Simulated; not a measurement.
# Geometry relaxation, with input and output: GdCu2Si2 (part 1 of 4)

The run: geometry relaxation of GdCu2Si2 (disordered cell, 15 atoms in the cell). Method and program: DFT PBE, scalar-relativistic, plane waves, PAW, spin-polarised.

It belongs to a series of runs on one base structure; here: the quenched cell relaxed, volume free. Figures and captions count atoms from 1; the log counts them from 0 in places.

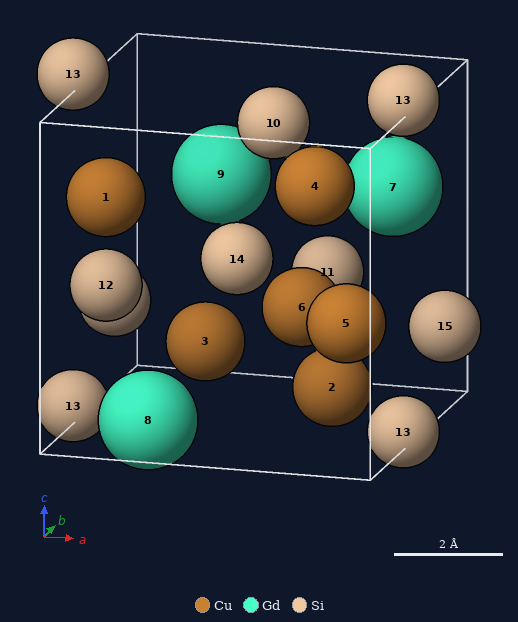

*The input geometry (spheres-only view of the cell of the calculation, seen slightly off an axis; atoms are numbered from 1 in the order of the input). An atom can appear more than once, as a periodic image.*

### Key numbers

```csv
quantity,value
outcome,converged
electrons treated,192
free energy,−71570.8284 eV
Fermi energy,12.922 eV
gap on the k-point mesh,0.34 eV
net moment of the cell,20.00 μB
integrated absolute moment,21.95 μB
pressure,−0.01 GPa
final volume,248.72 Å³
largest force (length of the vector) at the end,0.050 eV/Å
hardware,"8 threads of Arm Neoverse V2, 24 GiB of memory available, shared host"
wall time,18 s (CPU time 2 min)
peak memory,0.59 GiB
```

The k-point mesh is coarse (a preliminary or cheap run), so energies and forces are approximate. The electronic state found may not be the lowest one. So coarse a mesh can miss the band edges, so the true gap of this method can be much smaller, or zero.

### Input file
```yaml
crystal:
  lattice:
    - [6.3823327068, 0.0, 0.0]
    - [0.0, 6.3823327068, 0.0]
    - [0.0, 0.0, 6.3823327068]
  atoms:
    - { symbol: Cu, position: [0.1163217547, 0.2821745611, 0.7085352421] }
    - { symbol: Cu, position: [0.6585347362, 0.7682552217, 0.0486515377] }
    - { symbol: Cu, position: [0.3173822423, 0.6235002022, 0.1977205381] }
    - { symbol: Cu, position: [0.778130879, 0.1824430727, 0.820725916] }
    - { symbol: Cu, position: [0.8896989394, 0.1287895554, 0.4299772903] }
    - { symbol: Cu, position: [0.642760546, 0.506774521, 0.3582944803] }
    - { symbol: Gd, position: [0.8519917577, 0.7377435615, 0.6762394073], spin: 7.65 }
    - { symbol: Gd, position: [0.2891651754, 0.1294773882, 0.0911945679], spin: 7.65 }
    - { symbol: Gd, position: [0.3266861077, 0.7553741151, 0.6675758807], spin: 7.65 }
    - { symbol: Si, position: [0.5711368194, 0.4616535809, 0.9207810268] }
    - { symbol: Si, position: [0.6003954793, 0.9181314566, 0.3509139023] }
    - { symbol: Si, position: [0.0674827937, 0.4494207255, 0.3947523532] }
    - { symbol: Si, position: [0.9659946218, 0.4556844025, 0.0213210476] }
    - { symbol: Si, position: [0.5236965109, 0.2464057774, 0.5650457725] }
    - { symbol: Si, position: [0.985224798, 0.8174129387, 0.2440162258] }
basis:
  ecutwfc: 420
kpoints:
  mp_grid: { grid: [1, 1, 1] }
hamiltonian:
  xc: pbe
scf:
  occupations: { method: gaussian, width: 0.05 }
  lower_state_search: "off"
output:
  forces: true
  stress: true
  eigenvalues: true
  populations: true
  hubbard: { sites: [{ species: Gd, l: f }] }
magnetization:
  spin_polarized: true
relax:
  adjacent_minimum: "off"
  f_tol: 0.05
  max_steps: 45
  cell: { stress_tol: 0.3, fix: [shape] }
```

Run as:
```bash
dft run input.yaml --threads 8 --pin off --max-ram 14336MiB --backend cpu --events-out ev --progress --plain --runs-dir out
```

### Output
```
Gd: projections on atomic orbitals take those of the free atom [Kr 4d10] 4f7 5s2 5p6 5d1 6s2, of charge +0.00 (hamiltonian.pseudopotentials.projection_atoms); the dataset's partial waves leave at most 2.5e-4 of an orbital's norm unspanned inside its sphere
Engine: dft, aarch64-unknown-linux-gnu
Pseudopotentials: kind: paw
Pseudopotential: Cu, paw, valence charge 19, recommended cutoff 420 eV (normal), Cu.paw
Pseudopotential: Gd, paw, valence charge 18, recommended cutoff 420 eV (normal), Gd.paw
Pseudopotential: Si, paw, valence charge 4, recommended cutoff 420 eV (normal), Si.paw
Functional definition: PBE
  parameter kappa = 0.804
  parameter beta = 0.06672455060314922
  exchange = pbe_x(kappa = kappa, mu = beta*pi^2/3)
  correlation = pbe_c(beta = beta)
Crystal: 15 atoms, lattice volume = 259.979 Å³
Basis set: ecut = 420 eV, 5041 PW (Γ), exchange–correlation on 90×90×90 points (8 copies of the dense FFT grid, shifted against one another)
Bands: 129, of which v1, the nominal top of the filled ones, is band 96 counted from 1 (95 counted from 0)
Symmetry: 1 space group operations
Space group: P1 (ITA 1), of the structure as read, at distance tolerance 6.4e-5 Å
Magnetic group: BNS 1.1 (UNI 1), of the structure as read, at distance tolerance 6.4e-5 Å
k-points: 1
Non-local potential: Cu, projectors of the file, l = 0: 3, l = 1: 2, l = 2: 3, l = 3: 1
Non-local potential: Gd, projectors of the file, l = 0: 3, l = 1: 2, l = 2: 2, l = 3: 3
Non-local potential: Si, projectors of the file, l = 0: 2, l = 1: 2, l = 2: 2
PAW form: soft (Blöchl's): semilocal exchange-correlation on the pseudo side does not see the compensation charge
PAW one-centre angular grid: Cu, 590 points (default); XC on 64 Gauss nodes
PAW one-centre angular grid: Gd, 590 points (default); XC on 64 Gauss nodes
PAW one-centre angular grid: Si, 110 points (default); XC on 64 Gauss nodes
Initial density: superposition of atomic densities (chi_scale 0.1, normalization cell, long waves kept (reshape's long-wave potential 0.02 eV rms))
Starting moments: Σ|m| = 22.95 μB on 3 of 15 sites
Initial wavefunctions: pseudopotential atomic-orbital guess
Functional: x = pbe(κ = 0.804, μ = 0.2195149727645171), c = pbe(β = 0.06672455060314922)
SCF iter   1: F=—  HF=-71681.666289 eV  |F-HF|=—  |Δ(HF+E_count)|=         —  Δρ=7.16e-1 (↑5.15e-1 ↓7.16e-1)  dr2=4.34e3  dr2_m=8.84e1  M=5.194 μB ∫|m|=6.215 μB  β_m=0.02  ethr=3.10e-3  ⟨swp⟩=6.0  Hψ=973  notcnv=0
Mixer restart at iter 1: flushing history
preconditioner: auto → Kerker (q_TF=auto, 2.594 Å⁻¹)  [metal: Δε(μ)=0.023 eV  Ē_g=8.602 eV  σ=0.050 eV  W_gap=0.25  n_scr=80 (ndim 8)  ℏωp=27.1 eV  f_vac=0.000  D(μ)=32.15/eV (n_scr^D=460)]
spin=Collinear: Kerker preconditioning applied to the charge; magnetization (m = ρ↑ − ρ↓) channel mixes plain (no charge-response kernel on spin).
SCF iter   2: F=—  HF=-71602.499022 eV  |F-HF|=—  |Δ(HF+E_count)|=    7.92e1  Δρ=5.28e-1 (↑3.85e-1 ↓5.28e-1)  dr2=2.41e3  dr2_m=5.35e1  M=6.600 μB ∫|m|=7.988 μB  β_m=0.03  ethr=3.10e-3  ⟨swp⟩=3.0  Hψ=491  notcnv=0  defer=36
Mixer restart at iter 2: flushing history
SCF iter   3: F=—  HF=-71579.108713 eV  |F-HF|=—  |Δ(HF+E_count)|=    2.34e1  Δρ=2.12e-1 (↑1.73e-1 ↓2.12e-1)  dr2=1.56e2  dr2_m=5.05e1  M=21.964 μB ∫|m|=23.570 μB  β_m=0.09  ethr=3.10e-3  ⟨swp⟩=3.0  Hψ=453  notcnv=0  defer=36
Mixer restart at iter 3: flushing history
SCF iter   4: F=—  HF=-71575.879145 eV  |F-HF|=—  |Δ(HF+E_count)|=    3.23e0  Δρ=1.92e-1 (↑1.49e-1 ↓1.92e-1)  dr2=1.12e2  dr2_m=4.33e1  M=21.912 μB ∫|m|=23.333 μB  β_m=0.13  ethr=3.10e-3  ⟨swp⟩=3.0  Hψ=339  notcnv=0  defer=30
Mixer restart at iter 4: flushing history
SCF iter   5: F=—  HF=-71572.388082 eV  |F-HF|=—  |Δ(HF+E_count)|=    3.49e0  Δρ=1.66e-1 (↑1.21e-1 ↓1.66e-1)  dr2=7.22e1  dr2_m=3.40e1  M=21.844 μB ∫|m|=23.072 μB  β_m=0.21  ethr=3.10e-3  ⟨swp⟩=2.5  Hψ=320  notcnv=0  defer=30
Mixer restart at iter 5: flushing history
SCF iter   6: F=—  HF=-71568.767812 eV  |F-HF|=—  |Δ(HF+E_count)|=    3.62e0  Δρ=1.35e-1 (↑9.15e-2 ↓1.35e-1)  dr2=4.25e1  dr2_m=2.28e1  M=21.736 μB ∫|m|=22.742 μB  β_m=0.34  ethr=3.10e-3  ⟨swp⟩=2.5  Hψ=416  notcnv=0  defer=30
Mixer restart at iter 6: flushing history
SCF iter   7: F=—  HF=-71565.048089 eV  |F-HF|=—  |Δ(HF+E_count)|=    3.72e0  Δρ=9.20e-2 (↑6.01e-2 ↓9.20e-2)  dr2=2.30e1  dr2_m=1.05e1  M=21.161 μB ∫|m|=22.229 μB  β_m=0.65  ethr=3.10e-3  ⟨swp⟩=3.0  Hψ=387  notcnv=0  defer=30
Mixer restart at iter 7: flushing history
SCF iter   8: F=—  HF=-71561.915840 eV  |F-HF|=—  |Δ(HF+E_count)|=    3.13e0  Δρ=3.65e-2 (↑2.73e-2 ↓3.65e-2)  dr2=1.32e1  dr2_m=1.20e0  M=20.014 μB ∫|m|=21.523 μB  β_m=0.30  ethr=3.10e-3  ⟨swp⟩=2.5  Hψ=491  notcnv=0  defer=36
Mixer restart at iter 8: flushing history
spin-set hold released at iteration 8 (site moments contracting): the magnetisation degrees of freedom join the quasi-Newton model from the next iteration; the mixer history was flushed
SCF iter   9: F=—  HF=-71565.481836 eV  |F-HF|=—  |Δ(HF+E_count)|=    3.57e0  Δρ=3.39e-2 (↑1.77e-2 ↓3.39e-2)  dr2=5.04e0  dr2_m=1.06e0  M=20.361 μB ∫|m|=21.789 μB  β_m=0.65  ethr=3.10e-3  ⟨swp⟩=3.0  Hψ=377  notcnv=0  defer=36
SCF iter  10: F=—  HF=-71604.125132 eV  |F-HF|=—  |Δ(HF+E_count)|=    3.86e1  Δρ=4.08e-1 (↑6.29e-2 ↓4.08e-1)  dr2=6.28e2  dr2_m=8.95e1  M=15.330 μB ∫|m|=15.640 μB  β_m=0.38  ethr=2.63e-3  ⟨swp⟩=3.5  Hψ=667  notcnv=0  defer=34  recentre
SCF iter  11: F=—  HF=-71569.731836 eV  |F-HF|=—  |Δ(HF+E_count)|=    3.44e1  Δρ=2.26e-2 (↑8.85e-3 ↓2.26e-2)  dr2=2.16e0  dr2_m=2.11e-1  M=20.467 μB ∫|m|=21.888 μB  β_m=0.39  ethr=2.63e-3  ⟨swp⟩=4.0  Hψ=530  notcnv=0  defer=34
SCF iter  12: F=—  HF=-71569.620070 eV  |F-HF|=—  |Δ(HF+E_count)|=   1.12e-1  Δρ=1.88e-2 (↑8.62e-3 ↓1.88e-2)  dr2=1.43e0  dr2_m=1.60e-1  M=20.338 μB ∫|m|=21.910 μB  β_m=0.59  ethr=1.12e-3  ⟨swp⟩=2.5  Hψ=403  notcnv=0  defer=36
SCF iter  13: F=—  HF=-71569.555100 eV  |F-HF|=—  |Δ(HF+E_count)|=   6.50e-2  Δρ=1.36e-2 (↑3.78e-3 ↓1.36e-2)  dr2=6.97e-1  dr2_m=1.03e-1  M=20.050 μB ∫|m|=21.986 μB  β_m=0.55  ethr=7.43e-4  ⟨swp⟩=3.0  Hψ=395  notcnv=0  defer=36
SCF iter  14: F=—  HF=-71569.504553 eV  |F-HF|=—  |Δ(HF+E_count)|=   5.05e-2  Δρ=1.26e-2 (↑4.26e-3 ↓1.26e-2)  dr2=6.15e-1  dr2_m=8.37e-2  M=20.031 μB ∫|m|=22.024 μB  β_m=0.48  ethr=3.63e-4  ⟨swp⟩=2.5  Hψ=375  notcnv=0  defer=36
SCF iter  15: F=—  HF=-71569.468161 eV  |F-HF|=—  |Δ(HF+E_count)|=   3.64e-2  Δρ=1.11e-2 (↑1.38e-3 ↓1.11e-2)  dr2=4.14e-1  dr2_m=7.47e-2  M=20.013 μB ∫|m|=22.001 μB  β_m=0.74  ethr=3.20e-4  ⟨swp⟩=2.0  Hψ=327  notcnv=0  defer=36
SCF iter  16: F=—  HF=-71569.431647 eV  |F-HF|=—  |Δ(HF+E_count)|=   3.65e-2  Δρ=8.04e-3 (↑1.49e-3 ↓8.04e-3)  dr2=2.35e-1  dr2_m=3.61e-2  M=20.002 μB ∫|m|=21.988 μB  β_m=0.60  ethr=2.15e-4  ⟨swp⟩=2.5  Hψ=304  notcnv=0  defer=36
SCF iter  17: F=—  HF=-71569.410530 eV  |F-HF|=—  |Δ(HF+E_count)|=   2.11e-2  Δρ=6.67e-3 (↑1.27e-3 ↓6.67e-3)  dr2=1.57e-1  dr2_m=2.62e-2  M=20.002 μB ∫|m|=22.003 μB  β_m=0.37  ethr=1.22e-4  ⟨swp⟩=2.5  Hψ=357  notcnv=0  defer=36
SCF iter  18: F=—  HF=-71569.383203 eV  |F-HF|=—  |Δ(HF+E_count)|=   2.73e-2  Δρ=2.43e-3 (↑8.98e-4 ↓2.43e-3)  dr2=1.84e-2  dr2_m=4.06e-3  M=20.001 μB ∫|m|=21.950 μB  β_m=0.61  ethr=8.17e-5  ⟨swp⟩=2.5  Hψ=402  notcnv=0  defer=36
SCF iter  19: F=—  HF=-71569.383422 eV  |F-HF|=—  |Δ(HF+E_count)|=   2.20e-4  Δρ=1.31e-3 (↑1.31e-3 ↓1.30e-3)  dr2=1.24e-2  dr2_m=2.80e-4  M=20.000 μB ∫|m|=21.918 μB  β_m=0.48  ethr=9.61e-6  ⟨swp⟩=2.0  Hψ=452  notcnv=0  defer=36
SCF iter  20: F=—  HF=-71569.381068 eV  |F-HF|=—  |Δ(HF+E_count)|=   2.35e-3  Δρ=3.69e-4 (↑2.58e-4 ↓3.69e-4)  dr2=1.18e-3  dr2_m=8.74e-5  M=20.001 μB ∫|m|=21.927 μB  β_m=0.62  ethr=6.44e-6  ⟨swp⟩=2.0  Hψ=350  notcnv=0  defer=36
SCF iter  21: F=—  HF=-71569.381131 eV  |F-HF|=—  |Δ(HF+E_count)|=   6.25e-5  Δρ=2.74e-4 (↑1.86e-4 ↓2.74e-4)  dr2=5.41e-4  dr2_m=4.23e-5  M=20.001 μB ∫|m|=21.921 μB  β_m=0.77  ethr=6.17e-7  ⟨swp⟩=2.0  Hψ=347  notcnv=0  defer=36
SCF iter  22: F=—  HF=-71569.381301 eV  |F-HF|=—  |Δ(HF+E_count)|=   1.71e-4  Δρ=3.87e-4 (↑3.59e-4 ↓3.87e-4)  dr2=9.39e-4  dr2_m=8.77e-6  M=20.001 μB ∫|m|=21.919 μB  β_m=0.56  ethr=2.82e-7  ⟨swp⟩=2.0  Hψ=410  notcnv=0  defer=36
SCF iter  23: F=—  HF=-71569.381130 eV  |F-HF|=—  |Δ(HF+E_count)|=   1.72e-4  Δρ=9.06e-5 (↑9.06e-5 ↓8.29e-5)  dr2=7.17e-5  dr2_m=3.49e-6  M=20.001 μB ∫|m|=21.922 μB  β_m=0.55  ethr=2.82e-7  ⟨swp⟩=2.0  Hψ=410  notcnv=0  defer=36
SCF iter  24: F=—  HF=-71569.381135 eV  |F-HF|=—  |Δ(HF+E_count)|=   5.55e-6  Δρ=5.68e-5 (↑3.95e-5 ↓5.68e-5)  dr2=2.90e-5  dr2_m=2.05e-6  M=20.001 μB ∫|m|=21.922 μB  β_m=0.69  ethr=3.74e-8  ⟨swp⟩=2.0  Hψ=337  notcnv=0  defer=36
SCF iter  25: F=—  HF=-71569.381139 eV  |F-HF|=—  |Δ(HF+E_count)|=   3.51e-6  Δρ=6.65e-5 (↑5.13e-5 ↓6.65e-5)  dr2=2.66e-5  dr2_m=1.08e-6  M=20.001 μB ∫|m|=21.921 μB  β_m=0.60  ethr=1.51e-8  ⟨swp⟩=2.0  Hψ=366  notcnv=0  defer=36
SCF iter  26: F=—  HF=-71569.381136 eV  |F-HF|=—  |Δ(HF+E_count)|=   2.77e-6  Δρ=3.78e-5 (↑2.82e-5 ↓3.78e-5)  dr2=9.28e-6  dr2_m=3.79e-7  M=20.001 μB ∫|m|=21.922 μB  β_m=0.47  ethr=1.38e-8  ⟨swp⟩=2.0  Hψ=326  notcnv=0  defer=36
SCF iter  27: F=—  HF=-71569.381134 eV  |F-HF|=—  |Δ(HF+E_count)|=   1.66e-6  Δρ=1.02e-5 (↑8.12e-6 ↓1.02e-5)  dr2=9.60e-7  dr2_m=5.09e-8  M=20.001 μB ∫|m|=21.922 μB  β_m=0.57  ethr=4.84e-9  ⟨swp⟩=2.0  Hψ=353  notcnv=0  defer=36
SCF iter  28: F=—  HF=-71569.381134 eV  |F-HF|=—  |Δ(HF+E_count)|=   9.55e-8  Δρ=1.00e-5 (↑5.40e-6 ↓1.00e-5)  dr2=6.39e-7  dr2_m=3.64e-8  M=20.001 μB ∫|m|=21.922 μB  β_m=0.63  ethr=5.00e-10  ⟨swp⟩=2.0  Hψ=362  notcnv=0  defer=36
SCF iter  29: F=—  HF=-71569.381134 eV  |F-HF|=—  |Δ(HF+E_count)|=   2.54e-8  Δρ=6.97e-6 (↑6.13e-6 ↓6.97e-6)  dr2=3.54e-7  dr2_m=1.54e-8  M=20.001 μB ∫|m|=21.922 μB  β_m=0.59  ethr=3.33e-10  ⟨swp⟩=2.0  Hψ=338  notcnv=0  defer=36
SCF iter  30: F=—  HF=-71569.381134 eV  |F-HF|=—  |Δ(HF+E_count)|=   4.93e-9  Δρ=5.40e-6 (↑4.91e-6 ↓5.40e-6)  dr2=2.15e-7  dr2_m=4.37e-9  M=20.001 μB ∫|m|=21.922 μB  β_m=0.45  ethr=1.84e-10  ⟨swp⟩=2.0  Hψ=412  notcnv=0  defer=36
SCF iter  31: F=-71569.381134 eV  HF=-71569.381134 eV  |F-HF|=6.93e-9  |Δ(HF+E_count)|=   3.52e-8  Δρ=1.30e-6 (↑1.30e-6 ↓1.24e-6)  dr2=2.26e-8  dr2_m=7.97e-10  M=20.001 μB ∫|m|=21.922 μB  ethr=5.21e-11  ⟨swp⟩=11.0  Hψ=1426  notcnv=0
SCF 1 converged in 31 iterations: F = -71569.381134 eV  dr2 = 2.26e-8
  greatest PAW one-centre occupation: 1.000 electrons in one spin orbital (limit 2), on the Cu atom at site 2 (counted from 0), in its partial waves of l = 0
relax step   1: F+E_penalty+E_count = -71569.38113435 eV  Δ(F+E_penalty+E_count) = +0.000e0 eV  max|allowed force component| = 1.189e0 eV/Å  Δτ_max = 0.0000 Å  P = -0.006 GPa  Ω = 259.979 Å³  fix = [alpha, beta, gamma, b/a, c/a]  reactions: b/a -0.624, c/a +3.151 GPa; alpha +2.654, beta +1.107, gamma -1.805 GPa/rad  (31 SCF iters, dr2 threshold 1.00e-7 eV, accepted)
Crystal: 15 atoms, lattice volume = 255.646 Å³
Basis set: ecut = 420 eV, 4945 PW (Γ), exchange–correlation on 90×90×90 points (8 copies of the dense FFT grid, shifted against one another)
Initial density: handed on by an earlier stage of this run
Starting moments: Σ|m| = 22.95 μB on 3 of 15 sites; this step starts from the density that it was given
Initial wavefunctions: those handed on with the density
iter 1 solved again at ethr=3.07e-4 eV; its pass at ethr=3.10e-3 eV (dr2=5.90e-1 eV) is discarded
```
